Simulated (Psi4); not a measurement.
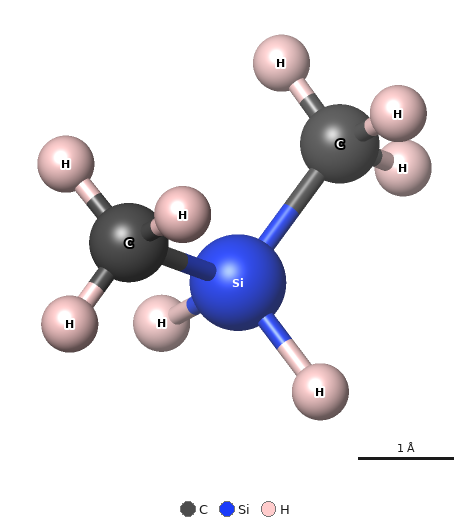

**Figure 1.** The structure (ball-and-stick view, seen at a tilt). Bond lengths as drawn: C–H 1.09 Å, C–Si 1.87 Å and H–Si 1.49 Å.

## C2H8Si: single-point calculation

C2H8Si, SMILES C[SiH2]C, computed with PBE/def2-SVPD, RKS (Psi4 1.11).

The geometry comes from this level: PBE0-D4/def2-TZVP.

Input (job.py):
```python
import psi4

psi4.set_memory('1600 MB')
psi4.set_num_threads(1)
psi4.core.set_output_file('output.dat', False)

molecule = psi4.geometry("""
C     -1.050200     0.967200    -0.661200
Si    -0.309200    -0.653200    -0.087600
C      1.346600    -0.392300     0.745700
H     -2.015800     0.806900    -1.146100
H     -0.391700     1.464600    -1.377800
H     -1.204900     1.644900     0.182100
H     -0.139900    -1.564200    -1.256100
H     -1.245100    -1.319300     0.863300
H      2.058200     0.075200     0.060400
H      1.772600    -1.342000     1.077400
H      1.244800     0.255200     1.620300
symmetry c1
""")

psi4.set_options(dict(basis='def2-SVPD', reference='rks', scf_type='df', guess='sadno'))

e, wfn = psi4.energy("pbe", return_wfn=True)
print('E =', round(e, 9))
```

Run as:
```bash
python job.py
```

Log:
```
=> Loading Basis Set <=

    Name: DEF2-SVPD
    Role: ORBITAL
    Keyword: BASIS

         ---------------------------------------------------------
                                   SCF
                              RKS Reference
                        1 Threads,   1525 MiB Core
         ---------------------------------------------------------

  ==> Geometry <==

    Molecular point group: c1
    Full point group: C1

    Geometry (in Angstrom), charge = 0, multiplicity = 1:

       Center              X                  Y                   Z               Mass
    ------------   -----------------  -----------------  -----------------  -----------------
         C           -0.966674129046     1.156313111742    -0.637663923824    12.000000000000
         SI          -0.225674129046    -0.464086888258    -0.064063923824    27.976926534650
         C            1.430125870954    -0.203186888258     0.769236076176    12.000000000000
         H           -1.932274129046     0.996013111742    -1.122563923824     1.007825032230
         H           -0.308174129046     1.653713111742    -1.354263923824     1.007825032230
         H           -1.121374129046     1.834013111742     0.205636076176     1.007825032230
         H           -0.056374129046    -1.375086888258    -1.232563923824     1.007825032230
         H           -1.161574129046    -1.130186888258     0.886836076176     1.007825032230
         H            2.141725870954     0.264313111742     0.083936076176     1.007825032230
         H            1.856125870954    -1.152886888258     1.100936076176     1.007825032230
         H            1.328325870954     0.444313111742     1.643836076176     1.007825032230

  Running in c1 symmetry.

  Rotational constants: A =      0.56144  B =      0.19688  C =      0.16283 [cm^-1]
  Rotational constants: A =  16831.47247  B =   5902.31156  C =   4881.57153 [MHz]
  Nuclear repulsion =  114.158504220796615

  Charge       = 0
  Multiplicity = 1
  Electrons    = 34
  Nalpha       = 17
  Nbeta        = 17

  ==> Algorithm <==

  SCF Algorithm Type is DF.
  DIIS enabled.
  MOM disabled.
  Fractional occupation disabled.
  Guess Type is SADNO.
  Energy threshold   = 1.00e-06
  Density threshold  = 1.00e-06
  Integral threshold = 1.00e-12

  ==> Primary Basis <==

  Basis Set: DEF2-SVPD
    Blend: DEF2-SVPD
    Number of shells: 58
    Number of basis functions: 128
    Number of Cartesian functions: 134
    Spherical Harmonics?: true
    Max angular momentum: 2

  ==> DFT Potential <==

   => LibXC <=

    Version 7.1.2

   => Composite Functional: PBE <=

    PBE GGA Exchange-Correlation Functional

    Deriv               =              1
    GGA                 =           TRUE
    Meta                =          FALSE

    Exchange Hybrid     =          FALSE
    MP2 Hybrid          =          FALSE

   => Exchange Functionals <=

    1.0000     XC_GGA_X_PBE

   => Correlation Functionals <=

    1.0000     XC_GGA_C_PBE

   => LibXC Density Thresholds  <==

    XC_GGA_C_PBE:  1.00E-12
    XC_GGA_X_PBE:  1.00E-15

   => Molecular Quadrature <=

    Radial Scheme          =       TREUTLER
    Pruning Scheme         =           NONE
    Nuclear Scheme         =       TREUTLER

    Blocking Scheme        =         OCTREE
    BS radius alpha        =              1
    Pruning alpha          =              1
    Radial Points          =             75
    Spherical Points       =            302
    Total Points           =         238029
    Total Blocks           =           1793
    Max Points             =            256
    Max Functions          =            128
    Weights Tolerance      =       1.00E-15

   => Loading Basis Set <=

    Name: (DEF2-SVPD AUX)
    Role: JKFIT
    Keyword: DF_BASIS_SCF

  ==> Integral Setup <==

  DFHelper Memory: AOs need 0.056 GiB; user supplied 0.336 GiB.
  SCF_SUBTYPE=INCORE selected. In-core MEM_DF algorithm will be used.
  Using in-core AOs.

  ==> MemDFJK: Density-Fitted J/K Matrices <==

    J tasked:                   Yes
    K tasked:                    No
    wK tasked:                   No
    Memory [MiB]:               344
    Algorithm:                 Core
    Schwarz Cutoff:           1E-12
    Mask sparsity (%):       0.2197
    Fitting Condition:        1E-10

   => Auxiliary Basis Set <=

  Basis Set: (DEF2-SVPD AUX)
    Blend: DEF2-UNIVERSAL-JKFIT
    Number of shells: 136
    Number of basis functions: 422
    Number of Cartesian functions: 493
    Spherical Harmonics?: true
    Max angular momentum: 4

  Cached 100.0% of DFT collocation blocks in 0.781 [GiB].

  Minimum eigenvalue in the overlap matrix is 2.6301760898E-04.
  Reciprocal condition number of the overlap matrix is 2.7759681009E-05.
    Using symmetric orthogonalization.

  ==> Pre-Iterations <==

   -------------------------------------------------------
    Irrep   Nso     Nmo     Nalpha   Nbeta   Ndocc  Nsocc
   -------------------------------------------------------
     A        128     128      17      17      17       0
   -------------------------------------------------------
    Total     128     128      17      17      17       0
   -------------------------------------------------------

  ==> Iterations <==

                           Total Energy        Delta E     RMS |[F,P]|

   @DF-RKS iter   1:  -369.09114957712114   -3.69091e+02   1.04312e-02 DIIS/ADIIS
   @DF-RKS iter   2:  -369.49940066929679   -4.08251e-01   8.31582e-03 DIIS/ADIIS
   @DF-RKS iter   3:  -369.96755876215639   -4.68158e-01   3.90594e-03 DIIS/ADIIS
   @DF-RKS iter   4:  -370.10200353837024   -1.34445e-01   5.52545e-04 DIIS/ADIIS
   @DF-RKS iter   5:  -370.10529935693273   -3.29582e-03   1.33473e-04 DIIS/ADIIS
   @DF-RKS iter   6:  -370.10551051597093   -2.11159e-04   2.62366e-05 DIIS
   @DF-RKS iter   7:  -370.10551729401402   -6.77804e-06   5.59789e-06 DIIS
   @DF-RKS iter   8:  -370.10551760799734   -3.13983e-07   1.61254e-06 DIIS
   @DF-RKS iter   9:  -370.10551763696270   -2.89654e-08   1.36758e-07 DIIS
  Energy and wave function converged.

  ==> Post-Iterations <==

   Electrons on quadrature grid:
      Ntotal   =   34.0000683412 ; deviation = 6.834e-05

    Orbital Energies [Eh]
    ---------------------

    Doubly Occupied:

       1A    -65.392104     2A     -9.882350     3A     -9.882312
       4A     -5.042417     5A     -3.457024     6A     -3.456788
       7A     -3.456476     8A     -0.637922     9A     -0.613047
      10A     -0.443984    11A     -0.373464    12A     -0.370132
      13A     -0.352961    14A     -0.352686    15A     -0.279342
      16A     -0.279184    17A     -0.277068

    Virtual:

      18A     -0.002008    19A      0.009891    20A      0.032298
      21A      0.044661    22A      0.052296    23A      0.069471
      24A      0.073739    25A      0.077089    26A      0.084542
      27A      0.097593    28A      0.104644    29A      0.109531
      30A      0.125643    31A      0.139246    32A      0.158422
      33A      0.159827    34A      0.160728    35A      0.188788
      36A      0.191002    37A      0.223975    38A      0.237438
      39A      0.242330    40A      0.252975    41A      0.282301
      42A      0.295398    43A      0.300581    44A      0.308001
      45A      0.310549    46A      0.320266    47A      0.320987
      48A      0.325346    49A      0.327392    50A      0.342005
      51A      0.351376    52A      0.354474    53A      0.364863
      54A      0.366170    55A      0.382662    56A      0.391288
      57A      0.399300    58A      0.408197    59A      0.421166
      60A      0.452441    61A      0.453733    62A      0.472839
      63A      0.487325    64A      0.487475    65A      0.490860
      66A      0.497826    67A      0.506937    68A      0.507691
      69A      0.545911    70A      0.620144    71A      0.649628
      72A      0.664830    73A      0.711431    74A      0.745348
      75A      0.749430    76A      0.777094    77A      0.794046
      78A      0.807440    79A      0.858577    80A      0.871364
      81A      0.873583    82A      0.895612    83A      0.926487
      84A      0.936655    85A      0.962440    86A      0.968558
      87A      0.974985    88A      1.032149    89A      1.039730
      90A      1.093445    91A      1.120621    92A      1.147337
      93A      1.160243    94A      1.201697    95A      1.510231
      96A      1.521876    97A      1.583107    98A      1.583970
      99A      1.606562   100A      1.620529   101A      1.621789
     102A      1.718422   103A      1.732635   104A      1.831440
     105A      1.840495   106A      1.846829   107A      1.857130
     108A      1.878584   109A      1.885849   110A      1.931906
     111A      1.950666   112A      2.022411   113A      2.029356
     114A      2.029932   115A      2.078626   116A      2.222504
     117A      2.274589   118A      2.290380   119A      2.436694
     120A      2.439288   121A      2.455209   122A      2.467752
     123A      2.720808   124A      2.726965   125A      2.969807
     126A      2.978698   127A      3.023776   128A      3.035615

    Final Occupation by Irrep:
              A
    DOCC [    17 ]
    NA   [    17 ]
    NB   [    17 ]

  @DF-RKS Final Energy:  -370.10551763696270

   => Energetics <=

    Nuclear Repulsion Energy =            114.1585042207966154
    One-Electron Energy =                -734.9433169902229110
    Two-Electron Energy =                 285.1123754001911266
    DFT Exchange-Correlation Energy =     -34.4330802677275898
    Empirical Dispersion Energy =           0.0000000000000000
    VV10 Nonlocal Energy =                  0.0000000000000000
    Total Energy =                       -370.1055176369627020

Computation Completed

Properties will be evaluated at   0.000000,   0.000000,   0.000000 [a0]

Properties computed using the SCF density matrix

 Multipole Moments:

 ------------------------------------------------------------------------------------
     Multipole            Electronic (a.u.)      Nuclear  (a.u.)        Total (a.u.)
 ------------------------------------------------------------------------------------

 L = 1.  Multiply by 2.5417464519 to convert [e a0] to [Debye]
 Dipole X            :         -0.5576188            0.6948138            0.1371949
 Dipole Y            :         -1.1455608            1.4281526            0.2825918
 Dipole Z            :         -0.1582313            0.1971487            0.0389173
 Magnitude           :                                                    0.3165361

 ------------------------------------------------------------------------------------

	total time  =          8 seconds =       0.13 minutes
```

Standard output:
```
E = -370.105517637
```

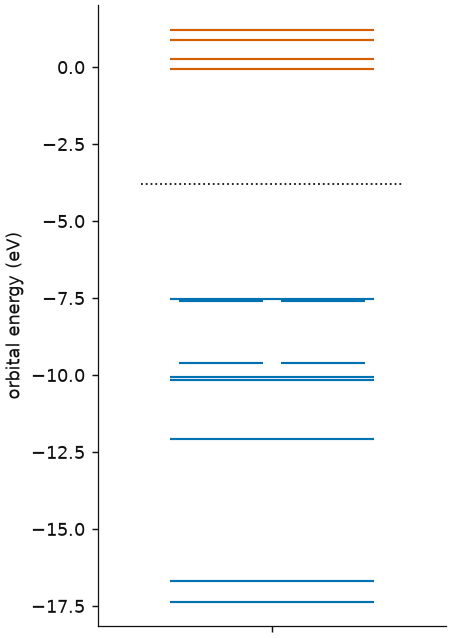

**Figure 2.** Orbital energies near the frontier; the dotted line parts filled from empty levels, and levels within 0.02 eV of each other stand side by side. Highest filled −7.54 eV, lowest empty −0.05 eV, 7.49 eV apart.

Key numbers:

| quantity | value |
| --- | --- |
| outcome | converged |
| total energy | −370.105518 hartree |
| basis functions | 128 |
| HOMO | −7.54 eV |
| LUMO | −0.05 eV |
| dipole moment | 0.80 D |
| hardware | 1 thread of Intel Xeon (Granite Rapids), 16 GiB of memory available, shared host |
| wall time | 8.7 s |
| peak memory | 1.1 GiB |
